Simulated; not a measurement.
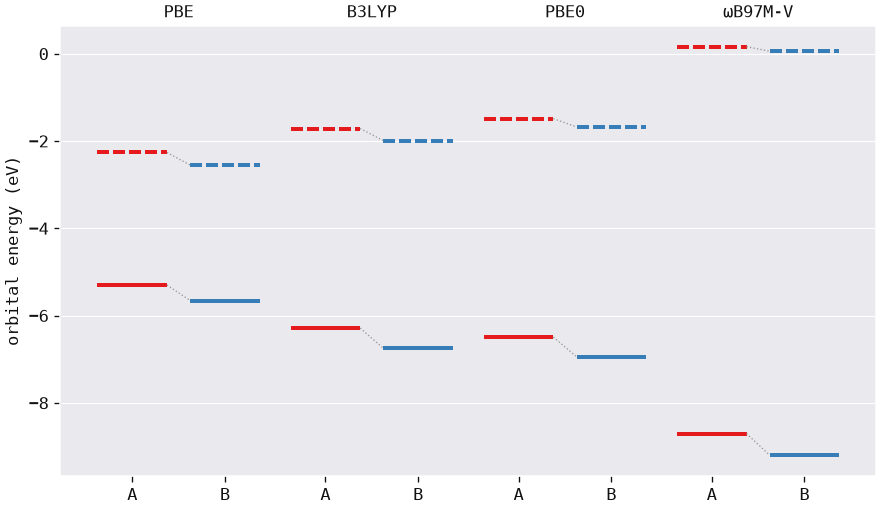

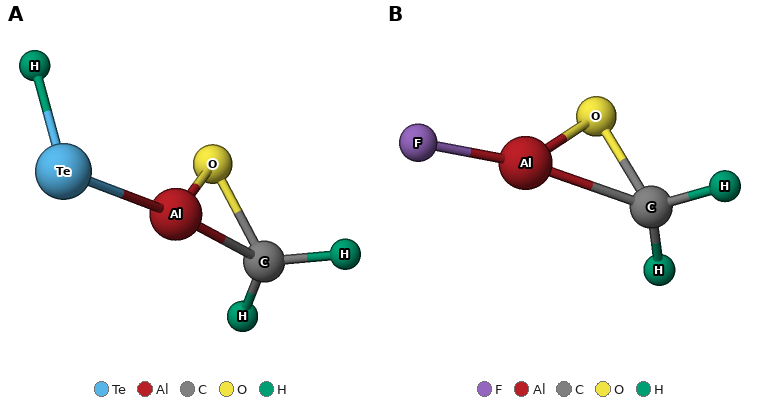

One change: A, CH₃AlOTe (SMILES [TeH][Al]1[CH2][O]1), becomes B, CH₂AlFO (SMILES [F][Al]1[CH2][O]1). TeH on Al is replaced by F. HOMO (solid) and LUMO (dashed) computed in def2-TZVPP at PBE0-D4/def2-TZVP geometries, both minima by their frequencies, gas phase. Empty levels above zero depend strongly on the basis.

**What does the change do to HOMO and LUMO?**

PBE: the HOMO falls by 0.35 eV, the LUMO falls by 0.29 eV, and the separation goes from 3.04 to 3.10 eV. B3LYP: the HOMO falls by 0.46 eV, the LUMO falls by 0.28 eV, and the separation goes from 4.57 to 4.76 eV. PBE0: the HOMO falls by 0.45 eV, the LUMO falls by 0.19 eV, and the separation goes from 5.01 to 5.27 eV. ωB97M-V: the HOMO falls by 0.50 eV, the LUMO falls by 0.10 eV, and the separation goes from 8.87 to 9.26 eV.

**Do the functionals agree on the effect?**

They agree on the direction for both levels; the HOMO shift lies between −0.50 and −0.35 eV and the LUMO shift between −0.29 and −0.10 eV, while the separations themselves differ by up to 6.2 eV between functionals.

Note: core potentials past krypton; spin-orbit coupling is left out, and with Te it can shift these values.
